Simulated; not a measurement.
**1T-SiS2 monolayer in a perpendicular field**

Aim: how the 1T-SiS2 monolayer screens a field along its normal, and what the field does to its bands. A positive field points along +c.

Method: plane-wave DFT, PBE-D3(BJ), built-in PAW (set soft_1); PAW set soft_1.

**1. Set-up**

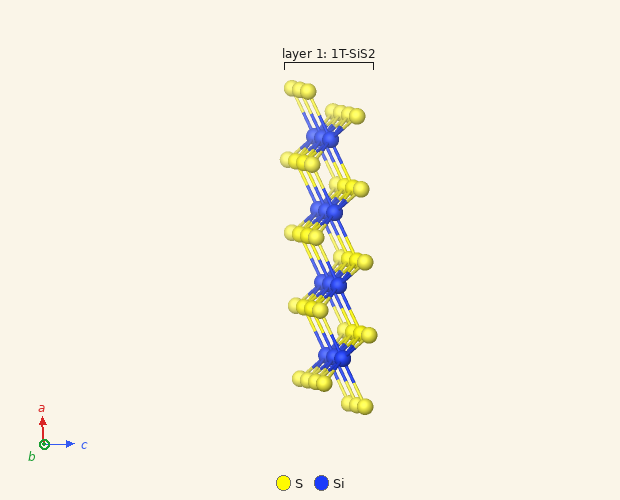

The starting structure, seen from the side, with the c axis across the page (sulfur yellow, silicon blue). 3×2×1 cells are drawn. Some periodic images of atoms are drawn too.

The cell holds 3 atoms: 2 S and 1 Si. Its edges and angles: a = 3.300 Å, b = 3.300 Å, c = 34.589 Å, α = 90.0°, β = 90.0°, γ = 120.0°. Vacuum lies along c.

**2. Relaxing the slab**

The starting cell is a guess, so the in-plane lattice and the atoms are relaxed first, with the slab cut off from its images along the normal.

File input.yaml:

```yaml
crystal:
  lattice:
    - [3.3, 0.0, 0.0]
    - [-1.65, 2.8578838325, 0.0]
    - [0.0, 0.0, 34.5888543835]
  atoms:
    - { symbol: S, position: [0.6666666667, 0.3333333333, 0.4741411733] }
    - { symbol: Si, position: [0.0, 0.0, 0.5] }
    - { symbol: S, position: [0.3333333333, 0.6666666667, 0.5258588267] }
  periodic: [true, true, false]
kpoints:
  mp_grid: { grid: [12, 12, 1] }
hamiltonian:
  xc: pbe
  dispersion: d3bj
  pseudopotentials: { kind: paw, paw: { folder: soft_1 } }
scf:
  occupations: { method: fermi_dirac, width: 0.05 }
  convergence: { dr2_threshold: 1.0e-09 }
relax:
  f_tol: 0.004
  max_steps: 90
  cell: {}
output:
  write_potential: true
  write_density: true
  volumetric_format: npy
```

Run with:

```console
$ dft run input.yaml --threads 2 --pin off --max-ram 3072MiB --backend cpu --events-out ev --progress --plain --runs-dir out
```

Numbers of over 12 decimals in the logs are rounded to 6 here.

The program printed:

```text
Warning: relax.cell: scf.convergence.dr2_threshold = 1e-9 eV is looser than the 2.15862920333e-10 eV advised for a relaxation that steers and ends on the stress (1e-10 eV for each atom of the cell: 3, times the square of relax.cell.stress_2d_tol = 0.05 N/m over 11.8 Å (the atoms' height at the walk's start and 5 Å past either face), 4.241e-2 GPa, over a crystal's default 0.05). What an SCF threshold leaves in a stress goes as its square root, and in the free energy as the threshold itself, and one threshold admits the most on a small cell: [figures from the program's tests cut] Set scf.convergence.dr2_threshold to 2.15862920333e-10 eV or tighter. [rest of the remark cut]
Engine: dft, aarch64-unknown-linux-gnu
Pseudopotentials: kind: paw
Pseudopotential: S, paw, valence charge 6, recommended cutoff 420 eV (normal), soft_1/S.paw
Pseudopotential: Si, paw, valence charge 4, recommended cutoff 420 eV (normal), soft_1/Si.paw
Functional definition: PBE
  parameter kappa = 0.804
  parameter beta = 0.066725
  exchange = pbe_x(kappa = kappa, mu = beta*pi^2/3)
  correlation = pbe_c(beta = beta)
Crystal: 3 atoms, lattice volume = 326.208 Å³
Basis set: ecut = 420 eV, 6475 PW (Γ), exchange–correlation on 48×48×480 points (8 copies of the dense FFT grid, shifted against one another)
Bands: 12, of which v1, the nominal top of the filled ones, is band 8 counted from 1 (7 counted from 0)
Symmetry: 12 space group operations
Space group: P-3m1 (ITA 164), of the structure as read, at distance tolerance 6.9e-5 Å
k-points: 19 of 144
Non-local potential: S, projectors of the file, l = 0: 2, l = 1: 2, l = 2: 1
Non-local potential: Si, projectors of the file, l = 0: 2, l = 1: 2, l = 2: 1
PAW form: soft (Blöchl's): semilocal exchange-correlation on the pseudo side does not see the compensation charge
PAW one-centre angular grid: S, 110 points (default); XC on 64 Gauss nodes
PAW one-centre angular grid: Si, 110 points (default); XC on 64 Gauss nodes
Initial density: superposition of atomic densities (neutral atoms: chi_scale 0, normalization atom)
Initial wavefunctions: pseudopotential atomic-orbital guess
Functional: x = pbe(κ = 0.804, μ = 0.219515), c = pbe(β = 0.066725)
SCF iter   1: F=—  HF=-2440.067716 eV  |F-HF|=—  |Δ(HF+E_count)|=         —  Δρ=2.30e-2  dr2=1.88e0  ethr=3.10e-3  ⟨swp⟩=18.7  Hψ=3739  notcnv=0
preconditioner: auto → Resta (q_TF=auto, 1.651 Å⁻¹)  ε∞=1.4  [insulator: Δε(μ)=2.077 eV  Ē_g=12.332 eV  σ=0.050 eV  W_gap=1.00  n_scr=18 (ndim 8)  ℏωp=8.2 eV  f_vac=0.814  D(μ)=0.00/eV (n_scr^D=0)  ε∞_Penn≈1.4  vacuum switching on, ρ_ref=1.1e-2 e/Å³]
SCF iter   2: F=—  HF=-2439.538064 eV  |F-HF|=—  |Δ(HF+E_count)|=   5.30e-1  Δρ=9.57e-3  dr2=1.90e-1  ethr=3.10e-3  ⟨swp⟩=5.1  Hψ=870  notcnv=0
SCF iter   3: F=—  HF=-2439.505734 eV  |F-HF|=—  |Δ(HF+E_count)|=   3.23e-2  Δρ=3.81e-3  dr2=3.13e-2  ethr=1.18e-3  ⟨swp⟩=3.5  Hψ=522  notcnv=0
SCF iter   4: F=—  HF=-2439.501276 eV  |F-HF|=—  |Δ(HF+E_count)|=   4.46e-3  Δρ=6.29e-4  dr2=2.00e-3  ethr=1.96e-4  ⟨swp⟩=4.1  Hψ=602  notcnv=0
SCF iter   5: F=—  HF=-2439.500983 eV  |F-HF|=—  |Δ(HF+E_count)|=   2.94e-4  Δρ=1.47e-4  dr2=3.96e-5  ethr=1.25e-5  ⟨swp⟩=3.5  Hψ=537  notcnv=0
SCF iter   6: F=—  HF=-2439.501009 eV  |F-HF|=—  |Δ(HF+E_count)|=   2.65e-5  Δρ=2.81e-5  dr2=2.27e-6  ethr=2.47e-7  ⟨swp⟩=3.4  Hψ=517  notcnv=0
SCF iter   7: F=—  HF=-2439.501009 eV  |F-HF|=—  |Δ(HF+E_count)|=   2.26e-7  Δρ=2.78e-6  dr2=2.14e-8  ethr=1.42e-8  ⟨swp⟩=3.4  Hψ=497  notcnv=0
SCF iter   8: F=—  HF=-2439.500990 eV  |F-HF|=—  |Δ(HF+E_count)|=   1.97e-5  Δρ=5.50e-7  dr2=1.09e-9  ethr=6.25e-12  ⟨swp⟩=12.5  Hψ=2466  notcnv=0
SCF iter   9: F=-2439.500990 eV  HF=-2439.500990 eV  |F-HF|=2.73e-12  |Δ(HF+E_count)|=  2.33e-10  Δρ=6.09e-8  dr2=8.63e-12  ethr=6.25e-12  ⟨swp⟩=11.5  Hψ=1735  notcnv=0
SCF 1 converged in 9 iterations: F = -2439.500990 eV  dr2 = 8.63e-12
  greatest PAW one-centre occupation: 0.865 electrons in one spin orbital (limit 2), on the S atom at site 2 (counted from 0), in its partial waves of l = 0
relax step   1: F+E_penalty+E_count = -2439.50098957 eV  Δ(F+E_penalty+E_count) = +0.000e0 eV  max|allowed force component| = 6.386e0 eV/Å  Δτ_max = 0.0000 Å  P = +21.849 N/m  Ω = 326.208 Å³  fix = [c, alpha, beta]  reactions: c +0.000 N/m  (9 SCF iters, accepted)
Crystal: 3 atoms, lattice volume = 330.913 Å³
Basis set: ecut = 420 eV, 6583 PW (Γ), exchange–correlation on 48×48×480 points (8 copies of the dense FFT grid, shifted against one another)
Initial density: handed on by an earlier stage of this run
Initial wavefunctions: those handed on with the density
iter 1 solved again at ethr=2.59e-3 eV; its pass at ethr=3.10e-3 eV (dr2=4.14e-1 eV) is discarded
SCF iter   1: F=—  HF=-2441.651765 eV  |F-HF|=—  |Δ(HF+E_count)|=         —  Δρ=7.95e-3  dr2=3.93e-1  ethr=2.59e-3  ⟨swp⟩=1.0  Hψ=2924  notcnv=0
preconditioner: auto → Resta (q_TF=auto, 1.647 Å⁻¹)  ε∞=1.5  [insulator: Δε(μ)=1.645 eV  Ē_g=11.382 eV  σ=0.050 eV  W_gap=1.00  n_scr=18 (ndim 8)  ℏωp=8.2 eV  f_vac=0.809  D(μ)=0.00/eV (n_scr^D=0)  ε∞_Penn≈1.5  vacuum switching on, ρ_ref=9.4e-3 e/Å³]
SCF iter   2: F=—  HF=-2441.560503 eV  |F-HF|=—  |Δ(HF+E_count)|=   9.13e-2  Δρ=2.91e-3  dr2=2.94e-2  ethr=2.46e-3  ⟨swp⟩=4.5  Hψ=678  notcnv=0
SCF iter   3: F=—  HF=-2441.554161 eV  |F-HF|=—  |Δ(HF+E_count)|=   6.34e-3  Δρ=1.66e-3  dr2=3.95e-3  ethr=1.84e-4  ⟨swp⟩=3.8  Hψ=673  notcnv=0
SCF iter   4: F=—  HF=-2441.554271 eV  |F-HF|=—  |Δ(HF+E_count)|=   1.09e-4  Δρ=3.48e-4  dr2=9.42e-4  ethr=2.47e-5  ⟨swp⟩=3.2  Hψ=463  notcnv=0
SCF iter   5: F=—  HF=-2441.554014 eV  |F-HF|=—  |Δ(HF+E_count)|=   2.57e-4  Δρ=2.43e-5  dr2=1.36e-6  ethr=5.89e-6  ⟨swp⟩=3.3  Hψ=461  notcnv=0
SCF iter   6: F=—  HF=-2441.553936 eV  |F-HF|=—  |Δ(HF+E_count)|=   7.80e-5  Δρ=6.10e-6  dr2=1.32e-7  ethr=8.52e-9  ⟨swp⟩=4.5  Hψ=712  notcnv=0
SCF iter   7: F=—  HF=-2441.553936 eV  |F-HF|=—  |Δ(HF+E_count)|=   6.56e-9  Δρ=1.65e-6  dr2=1.51e-8  ethr=8.22e-10  ⟨swp⟩=3.6  Hψ=506  notcnv=0
SCF iter   8: F=—  HF=-2441.553936 eV  |F-HF|=—  |Δ(HF+E_count)|=   1.51e-9  Δρ=4.03e-7  dr2=1.56e-9  ethr=9.46e-11  ⟨swp⟩=3.4  Hψ=499  notcnv=0
SCF iter   9: F=-2441.553936 eV  HF=-2441.553936 eV  |F-HF|=2.90e-10  |Δ(HF+E_count)|=  2.16e-10  Δρ=1.38e-7  dr2=7.47e-11  ethr=6.25e-12  ⟨swp⟩=13.4  Hψ=1935  notcnv=0
SCF 2 converged in 9 iterations: F = -2441.553936 eV  dr2 = 7.47e-11
  greatest PAW one-centre occupation: 0.861 electrons in one spin orbital (limit 2), on the S atom at site 2 (counted from 0), in its partial waves of l = 0
[...]
preconditioner: auto → Resta (q_TF=auto, 1.651 Å⁻¹)  ε∞=1.6  [insulator: Δε(μ)=1.585 eV  Ē_g=10.965 eV  σ=0.050 eV  W_gap=1.00  n_scr=18 (ndim 8)  ℏωp=8.2 eV  f_vac=0.798  D(μ)=0.00/eV (n_scr^D=0)  ε∞_Penn≈1.6  vacuum switching on, ρ_ref=8.7e-3 e/Å³]
SCF iter   2: F=—  HF=-2442.341002 eV  |F-HF|=—  |Δ(HF+E_count)|=   2.97e-2  Δρ=2.78e-3  dr2=2.46e-2  ethr=9.08e-4  ⟨swp⟩=4.2  Hψ=565  notcnv=0
SCF iter   3: F=—  HF=-2442.336297 eV  |F-HF|=—  |Δ(HF+E_count)|=   4.70e-3  Δρ=1.46e-3  dr2=4.81e-3  ethr=1.54e-4  ⟨swp⟩=3.5  Hψ=572  notcnv=0
SCF iter   4: F=—  HF=-2442.335644 eV  |F-HF|=—  |Δ(HF+E_count)|=   6.53e-4  Δρ=1.92e-4  dr2=8.04e-5  ethr=3.01e-5  ⟨swp⟩=2.6  Hψ=424  notcnv=0
SCF iter   5: F=—  HF=-2442.335670 eV  |F-HF|=—  |Δ(HF+E_count)|=   2.63e-5  Δρ=5.32e-5  dr2=1.13e-5  ethr=5.02e-7  ⟨swp⟩=3.3  Hψ=543  notcnv=0
SCF iter   6: F=—  HF=-2442.335671 eV  |F-HF|=—  |Δ(HF+E_count)|=   1.06e-6  Δρ=1.36e-5  dr2=5.34e-7  ethr=7.07e-8  ⟨swp⟩=3.2  Hψ=493  notcnv=0
SCF iter   7: F=—  HF=-2442.335651 eV  |F-HF|=—  |Δ(HF+E_count)|=   2.00e-5  Δρ=3.32e-6  dr2=4.70e-8  ethr=3.34e-9  ⟨swp⟩=3.5  Hψ=515  notcnv=0
SCF iter   8: F=—  HF=-2442.335651 eV  |F-HF|=—  |Δ(HF+E_count)|=   7.05e-9  Δρ=8.43e-7  dr2=2.36e-9  ethr=2.93e-10  ⟨swp⟩=3.1  Hψ=473  notcnv=0
SCF iter   9: F=-2442.335651 eV  HF=-2442.335651 eV  |F-HF|=2.86e-10  |Δ(HF+E_count)|=  3.83e-10  Δρ=8.50e-8  dr2=2.39e-11  ethr=6.25e-12  ⟨swp⟩=13.1  Hψ=1974  notcnv=0
SCF 3 converged in 9 iterations: F = -2442.335651 eV  dr2 = 2.39e-11
  greatest PAW one-centre occupation: 0.864 electrons in one spin orbital (limit 2), on the S atom at site 2 (counted from 0), in its partial waves of l = 0
relax step   3: F+E_penalty+E_count = -2442.33565142 eV  Δ(F+E_penalty+E_count) = -7.817e-1 eV  max|allowed force component| = 5.737e-1 eV/Å  Δτ_max = 0.1947 Å  P = -0.201 N/m  Ω = 325.348 Å³  energy of the carried Pulay correction = +2.101e-5 eV  fix = [c, alpha, beta]  reactions: c -0.000 N/m  (9 SCF iters, accepted)
[...]
relax step   4: F+E_penalty+E_count = -2442.35900756 eV  Δ(F+E_penalty+E_count) = -2.336e-2 eV  max|allowed force component| = 1.310e-1 eV/Å  Δτ_max = 0.0504 Å  P = +0.133 N/m  Ω = 319.403 Å³  energy of the carried Pulay correction = +1.677e-4 eV  fix = [c, alpha, beta]  reactions: c +0.000 N/m  (8 SCF iters, accepted)
[...]
relax step   5: F+E_penalty+E_count = -2442.36036376 eV  Δ(F+E_penalty+E_count) = -1.356e-3 eV  max|allowed force component| = 5.665e-3 eV/Å  Δτ_max = 0.0098 Å  P = +0.007 N/m  Ω = 320.696 Å³  energy of the carried Pulay correction = +1.355e-4 eV  fix = [c, alpha, beta]  reactions: c +0.000 N/m  (6 SCF iters, accepted)
[...]
relax step   6: F+E_penalty+E_count = -2442.36036565 eV  Δ(F+E_penalty+E_count) = -1.894e-6 eV  max|allowed force component| = 7.355e-4 eV/Å  Δτ_max = 0.0004 Å  P = -0.001 N/m  Ω = 320.698 Å³  energy of the carried Pulay correction = +1.355e-4 eV  fix = [c, alpha, beta]  reactions: c -0.000 N/m  (4 SCF iters, accepted)
Initial wavefunctions: pseudopotential atomic-orbital guess (no wavefunctions were taken with the density)
iter 1 solved again at ethr=1.62e-6 eV; its pass at ethr=3.10e-3 eV (dr2=2.59e-4 eV) is discarded
SCF iter   1: F=—  HF=-2442.360282 eV  |F-HF|=—  |Δ(HF+E_count)|=         —  Δρ=4.69e-6  dr2=2.76e-8  ethr=1.62e-6  ⟨swp⟩=5.1  Hψ=4419  notcnv=0
eigensolver tolerance schedule: the retry pair's looser diagonalisation over-reported the residual by 9366.19 of it (diagonalisation noise at an unbounded share of the residual, at the tolerance the schedule requests for it); recorded, not acted on — ethr = c·dr2/N_el stays at c = 1.0e-1
SCF iter   2: F=—  HF=-2442.360287 eV  |F-HF|=—  |Δ(HF+E_count)|=   4.15e-6  Δρ=2.65e-6  dr2=2.75e-8  ethr=1.73e-10  ⟨swp⟩=6.2  Hψ=899  notcnv=0
SCF iter   3: F=—  HF=-2442.360287 eV  |F-HF|=—  |Δ(HF+E_count)|=   2.22e-9  Δρ=1.93e-6  dr2=3.10e-9  ethr=1.72e-10  ⟨swp⟩=2.1  Hψ=317  notcnv=0
SCF iter   4: F=-2442.360287 eV  HF=-2442.360287 eV  |F-HF|=4.86e-10  |Δ(HF+E_count)|=   7.99e-9  Δρ=4.29e-7  dr2=2.86e-10  ethr=6.25e-12  ⟨swp⟩=15.5  Hψ=2671  notcnv=0
SCF 7 converged in 4 iterations: F = -2442.360287 eV  dr2 = 2.86e-10
relax step   7: F+E_penalty+E_count = -2442.36028657 eV  Δ(F+E_penalty+E_count) = +7.908e-5 eV  max|allowed force component| = 6.970e-4 eV/Å  Δτ_max = 0.0000 Å  P = -0.007 N/m  Ω = 320.698 Å³  fix = [c, alpha, beta]  reactions: c -0.000 N/m  stress off target by 6.83e-3 N/m on what of the cell is left free  SCF on the basis re-selected at this cell (its energy is not comparable with the rows above)  (4 SCF iters)
basis re-selected at this cell: Δ(F+E_penalty+E_count) = +7.908e-5 eV, ΔP = -0.005 N/m vs the last step (what re-selecting the basis moved, of the pressure what is left beyond the Pulay correction that the steps carried, after the strain that the cell walked since its last selection, with what the two solves' SCF thresholds leave and, on support functions, any second-order correction that the steps lacked; it is no m [...]
WARN: The output density's exchange-correlation potential varies sharply where the density is thin. Do not read a vacuum level from v_tot or v_xc, or from such a field of the output density. On a cell that repeats whose density bears no net charge and no dipole along the vacuum's axis use v_es (v_loc + v_h of the components); under efield.dipole_correction with no amplitude use v_es + v_field, which holds any externa [...]
SCF converged after 4 iterations
Free energy (F): -2442.360287 eV
Harris-Foulkes:  -2442.360287 eV  (|F-HF|=4.86e-10)
Internal energy: -2442.360286 eV  (E = F + TS)
E sigma→0 (E₀):  -2442.360287 eV
Entropy (-TS):   -0.000000 eV (-0.000 meV/atom)
Fermi energy:    -5.682624 eV
--- Per-component energies (eV) ---
  E_band       = -191.376764
  E_kinetic    = 257.312965
  E_local      = -18150.357519  (includes V_loc(G=0)·N_el)
  E_nonlocal   = 89.560194
  E_hartree    = 8924.170287
  E_xc         = -235.709726
  E_vxc        = -215.264717  (∫ρ·V_xc dr)
  E_paw        = -1728.540168  (= ΣΔE_a)
  E_vpaw       = -20.968952  (= ΣTr[D̂ρ^β])
  E_aug_tail   = 0.000032  (compensation charges beyond the density's cutoff)
  E_ewald      = 8401.973835
  E_disp       = -0.770187  (pairwise vdW)
  E_smearing   = -0.000000  (= −TS)
  E_closure    = -0.000000  (closes the sum)
  Σ components = -2442.360287   (vs F -2442.360287, Δ=0.00e0)
--- Forces (eV/Å), atoms counted from 1 ---
  atom   1  S     -0.00000000    -0.00000000     0.00069705
  atom   2  Si    -0.00000000     0.00000000     0.00000000
  atom   3  S      0.00000000     0.00000000    -0.00069705
  max |Σ_I F_I| component: 1.33e-31 eV/Å
--- 2D stress c σ (N/m, compression-positive) ---
       -0.006826      -0.000000       0.000000
       -0.000000      -0.006826       0.000000
        0.000000       0.000000      -0.000000
  P = ½ c Tr σ = -0.0068 N/m
--- Band table (eV; the first three rows and the last of 19) ---
  k-point 0: bands = [... 4 lower, -6.8280, -6.8280, -6.7548, -6.7548, -2.3841, -1.7581, -1.1539, -1.1539]
  k-point 1: bands = [... 4 lower, -7.5462, -7.3685, -6.9781, -6.4431, -2.1346, -1.4078, -1.0014, -0.9461]
  k-point 2: bands = [... 4 lower, -8.0045, -7.9500, -7.4620, -6.4057, -2.6824, -0.8886, -0.3926, -0.1869]
  k-point 18: bands = [... 4 lower, -11.3018, -10.8353, -7.5154, -7.5154, -3.2642, 0.1035, 0.1035, 1.4619]
  the weakly bound empty levels are not read free of the cell's end (no_gap_told)
--- Relaxed structure (6 steps of the walk, 6 accepted, 1 SCFs on fresh bases) ---
  F+E_penalty+E_count = -2442.36028657 eV   max|allowed force component| = 6.970e-4 eV/Å   (the final SCF, on the basis selected at the relaxed cell)
  cell:  # Å, volume = 320.6975 Å³
    - [3.272008, 0.0, 0]
    - [-1.636004, 2.833642, 0]
    - [0, 0, 34.5888543835]
  atoms:
    - { symbol: S, position: [0.666667, 0.333333, 0.461692] }
    - { symbol: Si, position: [0, 0, 0.500000] }
    - { symbol: S, position: [0.333333, 0.666667, 0.538308] }
```

Wall time 16 s (2 threads of Arm Neoverse V2, shared host); peak memory 0.5 GiB.

Step by step:

```tsv
step	energy less that of the first step (eV)	largest force component (eV/Å)	volume (Å³)
1	0.0000	6.3863	326.21
2	-2.0529	3.4876	330.91
3	-2.8347	0.5737	325.35
4	-2.8580	0.1310	319.40
5	-2.8594	0.0057	320.70
6	-2.8594	0.0007	320.70
7*	-2.8593	0.0007	320.70
```

Relaxation steps marked * repeat the geometry before them on a plane-wave basis chosen anew for their cell, so energy and pressure can jump there.

Forces are held to the 12 operations that the run works with; a distortion that breaks them can't arise in this run.

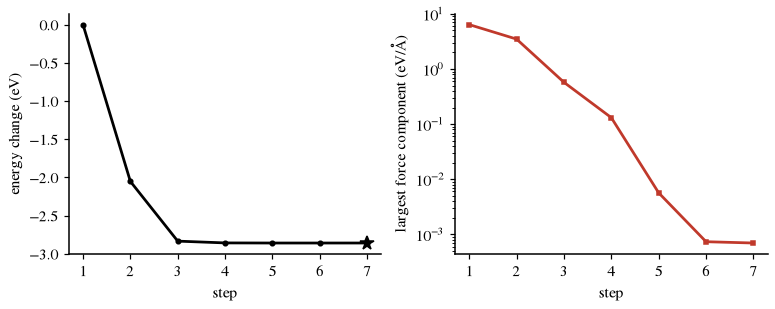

Energy and largest force along the relaxation. Stars mark steps on a basis chosen anew.

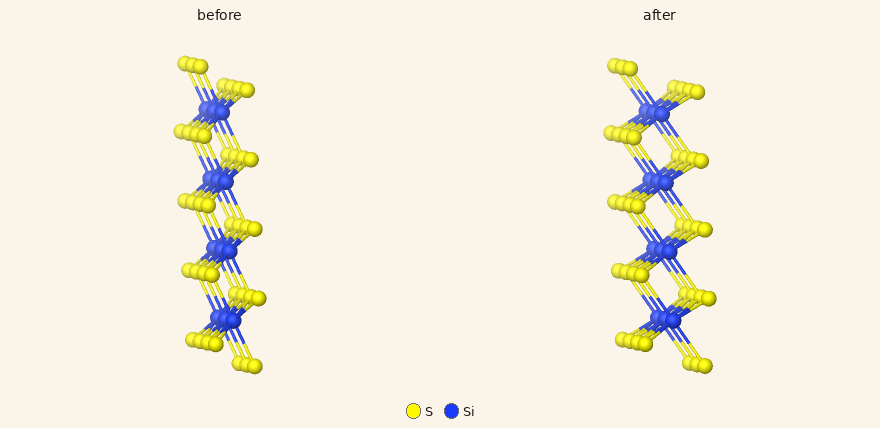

Before and after, at one scale.

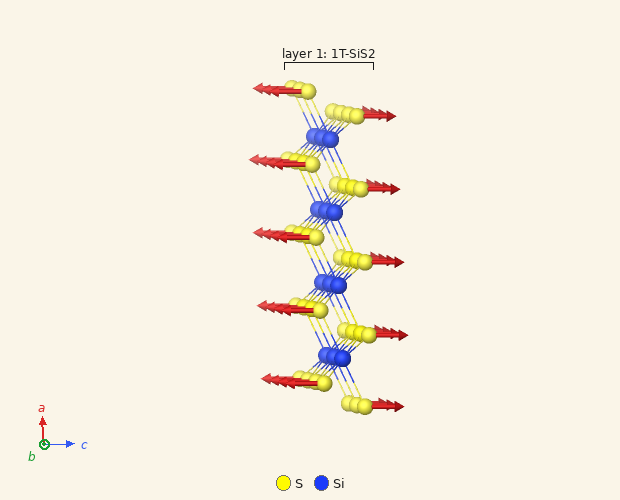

Displacements in the relaxation, exaggerated, measured against the changing cell; the longest in the cell stands for 0.43 Å. 3×2×1 cells are drawn. Some periodic images of atoms are drawn too.

```tsv
cell as run	before	after	change
a (Å)	3.300	3.272	-0.8 %
b (Å)	3.300	3.272	-0.8 %
```

The atoms that moved most (Å, along periodic axes as changes of fractional coordinates times the final cell, across vacuum about the mean position):

```tsv
atom	dx	dy	dz	length
S1	0.000	0.000	-0.431	0.431
S3	0.000	0.000	0.431	0.431
```

The relaxed structure:

```xyz
3
Lattice="3.2720 0.0000 0.0000 -1.6360 2.8336 0.0000 0.0000 0.0000 34.5889" Properties=species:S:1:pos:R:3
S     1.6360    0.9445   15.9694
Si    0.0000    0.0000   17.2944
S     0.0000    1.8891   18.6195
```

The lattice constant a goes from 3.300 to 3.272 Å.

[end of part 1 of 2]

[Logs are printed without paths, hosts, clocks, repeated set-up lines and the standing remarks that a program may print on its own settings, such as how far it seeks lower states.]

[Hosts, paths, dates, database ids (printed as entryN), source tags and the programs' standing remarks are cut or masked in the printed files.]

[Maps of the electrostatic potential energy from the program leave out the sawtooth potential of an applied field or a dipole correction, so their vacuum need not be flat; planar profiles and work functions include it.]
